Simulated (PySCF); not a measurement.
## Electronic structure of C$_{6}$H$_{11}$FOSi in real space

```yaml
atoms:
  - { symbol: C, position_ang: [-1.7279, -1.4985, -0.1741] }
  - { symbol: C, position_ang: [-1.3317, -0.2441, -0.0250] }
  - { symbol: C, position_ang: [-2.2715, 0.8235, 0.4527] }
  - { symbol: C, position_ang: [0.0528, 0.2553, -0.2975] }
  - { symbol: C, position_ang: [1.0552, -0.7638, -0.8502] }
  - { symbol: C, position_ang: [2.4475, -0.1561, -0.6710] }
  - { symbol: O, position_ang: [2.5010, 0.5357, 0.5632] }
  - { symbol: Si, position_ang: [1.0543, 0.9209, 1.1879] }
  - { symbol: F, position_ang: [0.9646, 2.5206, 1.3624] }
  - { symbol: H, position_ang: [-1.0825, -2.2832, -0.5254] }
  - { symbol: H, position_ang: [-2.7392, -1.7923, 0.0506] }
  - { symbol: H, position_ang: [-1.9048, 1.2594, 1.3818] }
  - { symbol: H, position_ang: [-2.3381, 1.6252, -0.2818] }
  - { symbol: H, position_ang: [-3.2669, 0.4219, 0.6207] }
  - { symbol: H, position_ang: [-0.0352, 1.0801, -1.0181] }
  - { symbol: H, position_ang: [1.0025, -1.6763, -0.2554] }
  - { symbol: H, position_ang: [0.8692, -1.0127, -1.8950] }
  - { symbol: H, position_ang: [2.6671, 0.5596, -1.4702] }
  - { symbol: H, position_ang: [3.2292, -0.9198, -0.6598] }
  - { symbol: H, position_ang: [0.8490, 0.3554, 2.5010] }
```

Geometry: GFN2-xTB.

These are results of PBE0/pcSseg-1, SCF density, gas phase, non-relativistic (PySCF), not measurements.

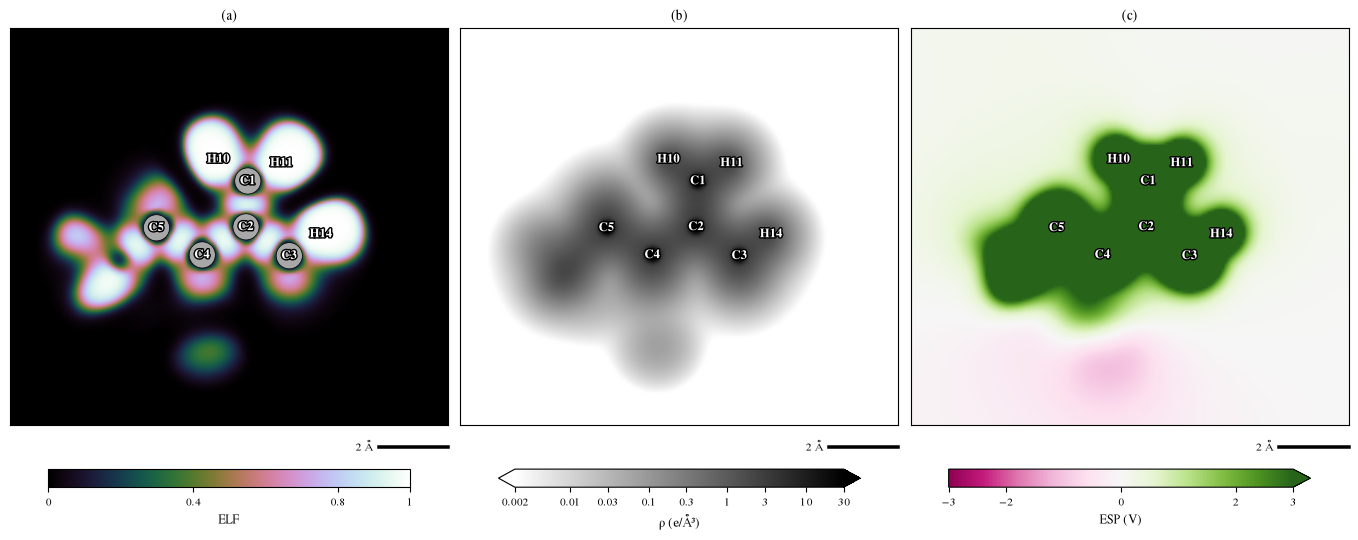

Figure 1. (a) electron localisation function; (b) electron density; (c) electrostatic potential on the plane of atoms C2, C4 and C5. Grey discs cover the atomic cores in the ELF map.

What do the fields say about this system?

- The plane passes through C and H nuclei.
- C–C (1.32 Å): ρ is about 2.3 e/Å³ halfway; the ELF peaks at about 0.90 between the atoms (a multiple bond).
- C–H (1.08 Å): ρ at the midpoint is about 2 e/Å³; the ELF climbs to about 1 towards the hydrogen, as it does in any bond to H (an ordinary covalent bond to hydrogen).
- C–C (1.50 Å): ρ at the midpoint is about 1.7 e/Å³; the ELF peaks at about 0.95 between the atoms; a covalent bond.
- In this plane, outside the dense part of the molecule, the potential is most negative (−1.1 V) near F9, which lies off the plane.

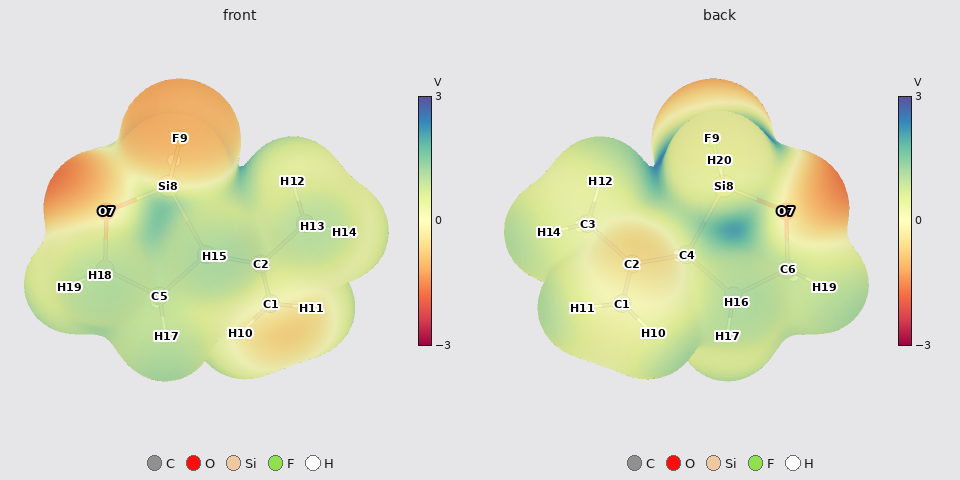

Figure 2. The electrostatic potential painted on the density surface at 0.004 e/bohr³, seen from the front and from behind; the colour scale runs from red (negative) to blue (positive).

Describe the electrostatic potential map.

The most negative region (about −1.6 V, or −37 kcal/mol for a unit charge) lies over O7, the most positive (about +2.2 V, or +51 kcal/mol for a unit charge) over Si8. O7 is a likely acceptor of a hydrogen bond.

Run time: the PBE0/pcSseg-1 NMR shielding run behind this (20 atoms in its input) needed 82 s of wall time on one thread of Arm Neoverse V1, with a peak memory of 1 GiB. The host was shared with other jobs.
